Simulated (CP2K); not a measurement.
# A workflow on CaO (Calcium monoxide)

Wanted: energy and forces (BLYP/DZVP-MOLOPT-SR-GTH), then energy and forces (BLYP/DZVP-MOLOPT-SR-GTH), then energy and forces (BLYP/DZVP-MOLOPT-SR-GTH) of CaO (Calcium monoxide). The setting varied is the vacuum round the molecule. 

The calculation is run with CP2K 2026.2.

2 further runs of the same task are left out: 2 that didn't finish.

## 1. The system as given

CaO has 2 atoms, charge 0, and is taken as a singlet. As SMILES, `[O]=[Ca]`. Geometry: a GFN2-xTB relaxation, a rough one for these elements and not checked as a minimum.

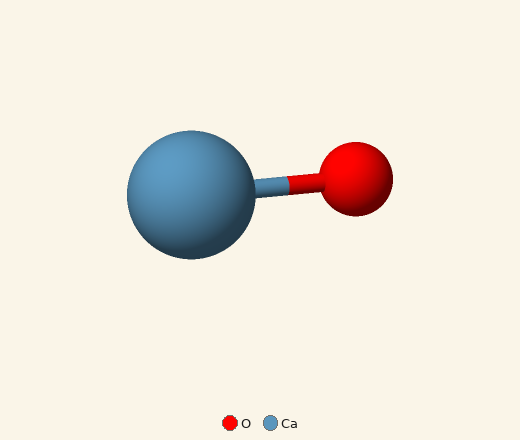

The structure, seen from a chosen angle (oxygen red, calcium blue).

## 2. Energy and gradient at BLYP/DZVP-MOLOPT-SR-GTH (core potential) (run 3)

The input, qs.inp:

```
&FORCE_EVAL
 METHOD QUICKSTEP
 &DFT
  BASIS_SET_FILE_NAME BASIS_MOLOPT
  POTENTIAL_FILE_NAME GTH_POTENTIALS
  CHARGE 0
  MULTIPLICITY 1
  &QS
   METHOD GPW
   EPS_DEFAULT 1.0E-10
  &END QS
  &MGRID
   CUTOFF 400
   REL_CUTOFF 50
   NGRIDS 4
  &END MGRID
  &POISSON
   PERIODIC XYZ
   POISSON_SOLVER PERIODIC
  &END POISSON
  &SCF
   SCF_GUESS ATOMIC
   EPS_SCF 1.0E-06
   MAX_SCF 100
   ADDED_MOS 5
   &DIAGONALIZATION
    ALGORITHM STANDARD
   &END DIAGONALIZATION
   &MIXING
    METHOD DIRECT_P_MIXING
    ALPHA 0.4
   &END MIXING
  &END SCF
  &XC
   &XC_FUNCTIONAL BLYP
   &END XC_FUNCTIONAL
  &END XC
  &PRINT
   &MOMENTS
    PERIODIC F
    REFERENCE COM
    MAX_MOMENT 1
   &END MOMENTS
   &MO ON
    ENERGIES T
    OCCUPATION_NUMBERS T
    NDIGITS 6
    &EACH
     QS_SCF 0
    &END EACH
    ADD_LAST NUMERIC
   &END MO
   &HIRSHFELD OFF
   &END HIRSHFELD
  &END PRINT
 &END DFT
 &SUBSYS
  &CELL
   ABC [angstrom] 8 8 9.8
   PERIODIC XYZ
  &END CELL
  &COORD
   O      0.000000     0.000000     0.000000
   Ca     0.000000     0.000000     1.845680
  &END COORD
  &TOPOLOGY
   &CENTER_COORDINATES
   &END CENTER_COORDINATES
  &END TOPOLOGY
  &KIND O
   BASIS_SET DZVP-MOLOPT-SR-GTH-q6
   POTENTIAL GTH-BLYP-q6
  &END KIND
  &KIND Ca
   BASIS_SET DZVP-MOLOPT-SR-GTH-q10
   POTENTIAL GTH-BLYP-q10
  &END KIND
 &END SUBSYS
 &PRINT
  &FORCES ON
  &END FORCES
 &END PRINT
&END FORCE_EVAL

&GLOBAL
 PROJECT qs
 RUN_TYPE ENERGY_FORCE
 PRINT_LEVEL MEDIUM
&END GLOBAL
```

Run with:

```console
$ OMP_NUM_THREADS=2 cp2k.psmp qs.inp > qs.out
```

The program printed:

```text
CP2K| version string:                                       CP2K version 2026.2
 CP2K| Input file name                                                    qs.inp

[... 175 lines left out ...]
  Step     Update method      Time    Convergence         Total energy    Change
[... 14 lines left out ...]
  Overlap energy of the core charge distribution:               0.00000000000056
  Self energy of the core charge distribution:               -114.05166618728657
  Core Hamiltonian energy:                                     30.24029474615354
  Hartree energy:                                              40.14876837925996
  Exchange-correlation energy:                                 -8.76391957817013

  Total energy:                                               -52.42652264004262

 *******************************************************************************
 *   ___                                                                       *
 *  /   \                                                                      *
 * [ABORT]                                                                     *
 *  \___/     SCF run NOT converged. To continue the calculation regardless,   *
 *    |             please set the keyword IGNORE_CONVERGENCE_FAILURE.         *
 *  O/|                                                                        *
 * /| |                                                                        *
 * / \                                                            qs_scf.F:702 *
 *******************************************************************************

 ===== Routine Calling Stack =====

            4 scf_env_do_scf
            3 qs_energies
            2 qs_forces
            1 CP2K
```

It took 39 s on 2 threads of Intel Xeon Platinum 8488C (Sapphire Rapids), shared host; peak memory 0.6 GiB.

The iterations ended before the threshold was met.

## 3. Energy and gradient at BLYP/DZVP-MOLOPT-SR-GTH (core potential) (run 4)

The input, molecule.inp:

```
&GLOBAL
  PROJECT_NAME molecule
  RUN_TYPE ENERGY_FORCE
  PRINT_LEVEL MEDIUM
&END GLOBAL
&FORCE_EVAL
  METHOD QUICKSTEP
  &DFT
    BASIS_SET_FILE_NAME BASIS_MOLOPT
    POTENTIAL_FILE_NAME GTH_POTENTIALS
    CHARGE 0
    MULTIPLICITY 1
    ! Quickstep
    &QS
      METHOD GPW
      EPS_DEFAULT 1.0E-10
    &END QS
    ! real-space grids
    &MGRID
      CUTOFF 400
      REL_CUTOFF 50
      NGRIDS 4
    &END MGRID
    &POISSON
      PERIODIC XYZ
      POISSON_SOLVER PERIODIC
    &END POISSON
    &SCF
      SCF_GUESS ATOMIC
      EPS_SCF 1.0E-06
      MAX_SCF 100
      ADDED_MOS 5
      &DIAGONALIZATION
        ALGORITHM STANDARD
      &END DIAGONALIZATION
      &MIXING
        METHOD DIRECT_P_MIXING
        ALPHA 0.4
      &END MIXING
    &END SCF
    ! exchange and correlation
    &XC
      &XC_FUNCTIONAL BLYP
      &END XC_FUNCTIONAL
    &END XC
    ! extra output
    &PRINT
      &MOMENTS
        PERIODIC F
        REFERENCE COM
        MAX_MOMENT 1
      &END MOMENTS
      &MO ON
        ENERGIES T
        OCCUPATION_NUMBERS T
        NDIGITS 6
        &EACH
          QS_SCF 0
        &END EACH
        ADD_LAST NUMERIC
      &END MO
      &HIRSHFELD OFF
      &END HIRSHFELD
    &END PRINT
  &END DFT
  &SUBSYS
    ! vacuum box
    &CELL
      ABC [angstrom] 10 10 11.8
      PERIODIC XYZ
    &END CELL
    &COORD
      O      0.000000     0.000000     0.000000
      Ca     0.000000     0.000000     1.845680
    &END COORD
    &TOPOLOGY
      &CENTER_COORDINATES
      &END CENTER_COORDINATES
    &END TOPOLOGY
    &KIND O
      BASIS_SET DZVP-MOLOPT-SR-GTH-q6
      POTENTIAL GTH-BLYP-q6
    &END KIND
    &KIND Ca
      BASIS_SET DZVP-MOLOPT-SR-GTH-q10
      POTENTIAL GTH-BLYP-q10
    &END KIND
  &END SUBSYS
  ! extra output
  &PRINT
    &FORCES ON
    &END FORCES
  &END PRINT
&END FORCE_EVAL
```

Run with:

```console
$ OMP_NUM_THREADS=2 cp2k.psmp molecule.inp > molecule.out
```

The program printed:

```text
CP2K| version string:                                       CP2K version 2026.2
 CP2K| Input file name                                              molecule.inp

[... 175 lines left out ...]
  Step     Update method      Time    Convergence         Total energy    Change
[... 14 lines left out ...]
  Overlap energy of the core charge distribution:               0.00000000000056
  Self energy of the core charge distribution:               -114.05166618728657
  Core Hamiltonian energy:                                     30.24231219818111
  Hartree energy:                                              40.14840026756738
  Exchange-correlation energy:                                 -8.76717991393024

  Total energy:                                               -52.42813363546774

 *******************************************************************************
 *   ___                                                                       *
 *  /   \                                                                      *
 * [ABORT]                                                                     *
 *  \___/     SCF run NOT converged. To continue the calculation regardless,   *
 *    |             please set the keyword IGNORE_CONVERGENCE_FAILURE.         *
 *  O/|                                                                        *
 * /| |                                                                        *
 * / \                                                            qs_scf.F:702 *
 *******************************************************************************

 ===== Routine Calling Stack =====

            4 scf_env_do_scf
            3 qs_energies
            2 qs_forces
            1 CP2K
```

It took 2.3 min on 2 threads of Intel Xeon Platinum 8488C (Sapphire Rapids), shared host; peak memory 0.95 GiB.

The iterations ended before the threshold was met.

## 4. Energy and forces at BLYP/DZVP-MOLOPT-SR-GTH (core potential) (run 5)

The input, gas.inp:

```
&GLOBAL
    PROJECT_NAME gas
    RUN_TYPE ENERGY_FORCE
    PRINT_LEVEL MEDIUM
&END GLOBAL
&FORCE_EVAL
    METHOD QS
    &DFT
        BASIS_SET_FILE_NAME BASIS_MOLOPT
        POTENTIAL_FILE_NAME GTH_POTENTIALS
        CHARGE 0
        MULTIPLICITY 1
        &QS
            METHOD GPW
            EPS_DEFAULT 1.0E-10
        &END QS
        &MGRID
            CUTOFF 400
            REL_CUTOFF 50
            NGRIDS 4
        &END MGRID
        &POISSON
            PERIODIC XYZ
            POISSON_SOLVER PERIODIC
        &END POISSON
        &SCF
            SCF_GUESS ATOMIC
            EPS_SCF 1.0E-06
            MAX_SCF 100
            ADDED_MOS 5
            &DIAGONALIZATION
                ALGORITHM STANDARD
            &END DIAGONALIZATION
            &MIXING
                METHOD DIRECT_P_MIXING
                ALPHA 0.4
            &END MIXING
        &END SCF
        &XC
            &XC_FUNCTIONAL BLYP
            &END XC_FUNCTIONAL
        &END XC
        &PRINT
            &MOMENTS
                PERIODIC F
                REFERENCE COM
                MAX_MOMENT 1
            &END MOMENTS
            &MO ON
                ENERGIES T
                OCCUPATION_NUMBERS T
                NDIGITS 6
                &EACH
                    QS_SCF 0
                &END EACH
                ADD_LAST NUMERIC
            &END MO
            &HIRSHFELD OFF
            &END HIRSHFELD
        &END PRINT
    &END DFT
    &SUBSYS
        &CELL
            ABC [angstrom] 13 13 14.8
            PERIODIC XYZ
        &END CELL
        &COORD
            O      0.000000     0.000000     0.000000
            Ca     0.000000     0.000000     1.845680
        &END COORD
        &TOPOLOGY
            &CENTER_COORDINATES
            &END CENTER_COORDINATES
        &END TOPOLOGY
        &KIND O
            BASIS_SET DZVP-MOLOPT-SR-GTH-q6
            POTENTIAL GTH-BLYP-q6
        &END KIND
        &KIND Ca
            BASIS_SET DZVP-MOLOPT-SR-GTH-q10
            POTENTIAL GTH-BLYP-q10
        &END KIND
    &END SUBSYS
    &PRINT
        &FORCES ON
        &END FORCES
    &END PRINT
&END FORCE_EVAL
```

Run with:

```console
$ OMP_NUM_THREADS=2 cp2k.psmp gas.inp > gas.out
```

The program printed:

```text
CP2K| version string:                                       CP2K version 2026.2
 CP2K| Input file name                                                   gas.inp

[... 175 lines left out ...]
  Step     Update method      Time    Convergence         Total energy    Change
[... 14 lines left out ...]
  Overlap energy of the core charge distribution:               0.00000000000056
  Self energy of the core charge distribution:               -114.05166618728657
  Core Hamiltonian energy:                                     30.24544929537990
  Hartree energy:                                              40.14657912011936
  Exchange-correlation energy:                                 -8.76685041853412

  Total energy:                                               -52.42648819032087

 *******************************************************************************
 *   ___                                                                       *
 *  /   \                                                                      *
 * [ABORT]                                                                     *
 *  \___/     SCF run NOT converged. To continue the calculation regardless,   *
 *    |             please set the keyword IGNORE_CONVERGENCE_FAILURE.         *
 *  O/|                                                                        *
 * /| |                                                                        *
 * / \                                                            qs_scf.F:702 *
 *******************************************************************************

 ===== Routine Calling Stack =====

            4 scf_env_do_scf
            3 qs_energies
            2 qs_forces
            1 CP2K
```

It took 4.7 min on 2 threads of Intel Xeon Platinum 8488C (Sapphire Rapids), shared host; peak memory 1.7 GiB.

The run stopped without converging.

## 5. Outcome

```
                      quantity                      value
run 3, BLYP/DZVP-MOLOPT-SR-GTH  no result (not converged)
run 4, BLYP/DZVP-MOLOPT-SR-GTH  no result (not converged)
run 5, BLYP/DZVP-MOLOPT-SR-GTH  no result (not converged)
```

**Reading.** 3 of the 3 runs did not end normally.
